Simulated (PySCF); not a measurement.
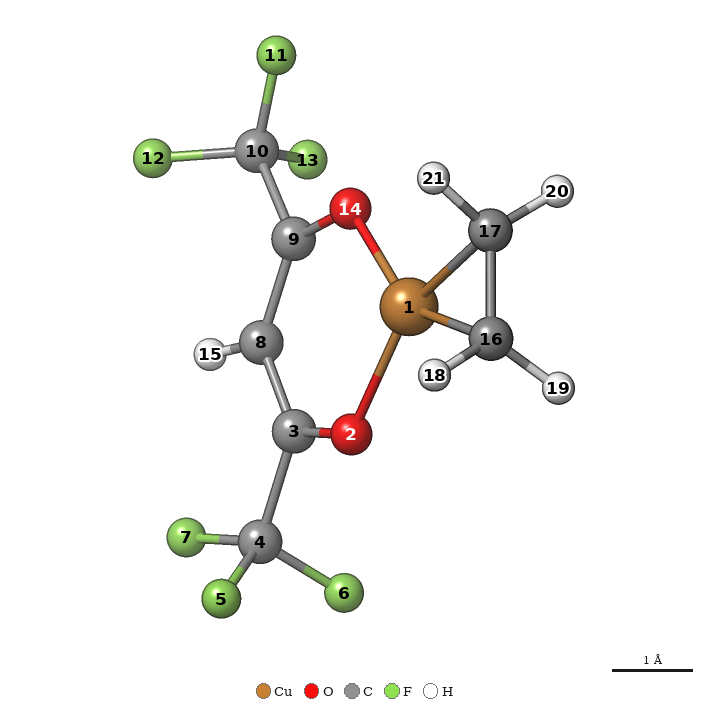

The atoms are numbered. Charge 0, singlet. The geometry was computed by an optimisation with PBE0-D3(BJ)/def2-SVP. No frequency run is at hand to confirm it as a minimum. Other spin states may lie lower.

**How are the neighbours of atom 3 arranged?**

C3 has 3 neighbours (O2 at 1.25, C4 at 1.54, C8 at 1.40 Å); the arrangement is trigonal planar.

**What is the geometry at O2?**

O2 has 2 neighbours (Cu1 at 1.96, C3 at 1.25 Å); the arrangement is bent.

**How are the neighbours of atom 9 arranged?**

C9 has 3 neighbours (C8 at 1.40, C10 at 1.54, O14 at 1.25 Å); the arrangement is trigonal planar.

**Describe the coordination of atom 4.**

C4 has 4 neighbours (C3 at 1.54, F5 at 1.33, F6 at 1.33, F7 at 1.33 Å); the arrangement is tetrahedral.

**What is the dihedral angle O14–C9–C10–F13?**

109° in size, that is anticlinal.

Time and hardware: the PBE0-D3(BJ)/def2-SVP geometry optimisation behind this (21 atoms in its input) took 14 min of wall time on 2 threads of Intel Xeon 6975P-C, with a peak memory of 2.3 GiB. The host was shared with other jobs, which can slow a run.
